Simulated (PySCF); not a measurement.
# Run report: C₃H₂F₃S₂ (charge −1), spin–spin coupling calculation

- system: C₃H₂F₃S₂, charge −1
- method: KT2/6-31G* indirect spin-spin coupling, non-relativistic, gas phase (PySCF 2.14.0)

The run did not end well. The geometry comes from this level: GFN2-xTB.

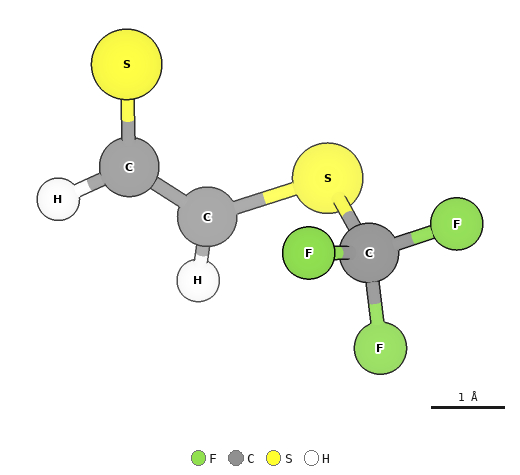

The input geometry (ball-and-stick view, seen at a tilt). Bond lengths as drawn: C–C 1.36 Å, C–F 1.33 to 1.36 Å, C–H 1.08 to 1.09 Å and C–S 1.67 to 1.84 Å.

### The input
```
{"job": {"kind": "j", "xc": "KT2", "basis": "6-31G*", "scf": {"diis": false, "max_cycle": 92}}, "charge": -1, "multiplicity": 1}
F      1.958627    -1.457911    -0.467466
C      1.738753    -0.165409    -0.120006
F      1.496370    -0.187707     1.191144
F      2.921199     0.452335    -0.289010
S      0.413073     0.616280    -1.132848
C     -1.009952    -0.169565    -0.507722
C     -1.840526     0.388593     0.413601
S     -1.711335     1.854132     1.206819
H     -1.244982    -1.108901    -0.988005
H     -2.712345    -0.217194     0.670965
```

The first line tells a small driver script what to run in PySCF; the rest is the geometry in Å.

Launch command:
```bash
OMP_NUM_THREADS=1 python <driver script> task.json out
```

### Output
```
final grid: 102672 points
cycle   1  E = -1223.2762420816  dE =  1.230e+00  |g| = 1.153e+00  |ddm| = 3.591e+00
cycle   2  E = -1221.6141856552  dE =  1.662e+00  |g| = 2.736e+00  |ddm| = 5.072e+00
cycle   3  E = -1209.6255261509  dE =  1.199e+01  |g| = 5.251e+00  |ddm| = 1.533e+01
cycle   4  E = -1136.4676066083  dE =  7.316e+01  |g| = 1.316e+01  |ddm| = 2.441e+01
cycle   5  E = -828.7696212355  dE =  3.077e+02  |g| = 1.613e+01  |ddm| = 5.886e+01
cycle   6  E = -831.4500899903  dE = -2.680e+00  |g| = 1.340e+01  |ddm| = 6.253e+01
cycle   7  E = -677.8941868988  dE =  1.536e+02  |g| = 1.107e+01  |ddm| = 1.223e+02
cycle   8  E = -827.0671994622  dE = -1.492e+02  |g| = 1.669e+01  |ddm| = 1.231e+02
cycle   9  E = -709.8289057237  dE =  1.172e+02  |g| = 1.301e+01  |ddm| = 9.107e+01
cycle  10  E = -752.1954368027  dE = -4.237e+01  |g| = 1.624e+01  |ddm| = 9.100e+01
[... 72 cycles left out ...]
cycle  83  E = -845.9206639493  dE = -1.388e+02  |g| = 1.187e+01  |ddm| = 5.197e+01
cycle  84  E = -707.1426675494  dE =  1.388e+02  |g| = 1.616e+01  |ddm| = 5.197e+01
cycle  85  E = -845.9206639493  dE = -1.388e+02  |g| = 1.187e+01  |ddm| = 5.197e+01
cycle  86  E = -707.1426675494  dE =  1.388e+02  |g| = 1.616e+01  |ddm| = 5.197e+01
cycle  87  E = -845.9206639493  dE = -1.388e+02  |g| = 1.187e+01  |ddm| = 5.197e+01
cycle  88  E = -707.1426675494  dE =  1.388e+02  |g| = 1.616e+01  |ddm| = 5.197e+01
cycle  89  E = -845.9206639493  dE = -1.388e+02  |g| = 1.187e+01  |ddm| = 5.197e+01
cycle  90  E = -707.1426675494  dE =  1.388e+02  |g| = 1.616e+01  |ddm| = 5.197e+01
cycle  91  E = -845.9206639493  dE = -1.388e+02  |g| = 1.187e+01  |ddm| = 5.197e+01
cycle  92  E = -707.1426675494  dE =  1.388e+02  |g| = 1.616e+01  |ddm| = 5.197e+01
SCF not converged, last energy = -707.1426675494
```

### What the run reported

```tsv
quantity	value
outcome	not converged
total energy	−707.142668 hartree
HOMO	−146.71 eV
LUMO	−143.63 eV
hardware	1 CPU thread, shared host
wall time	65 s
peak memory	0.5 GiB
```

### What went wrong

Some settings of this run were drawn to be unusual or wrong. The run did not converge. At least one of its steps failed, so the values that rest on that step are not results.

Hardware used: one thread of Arm Neoverse V2. The machine was shared with other jobs.
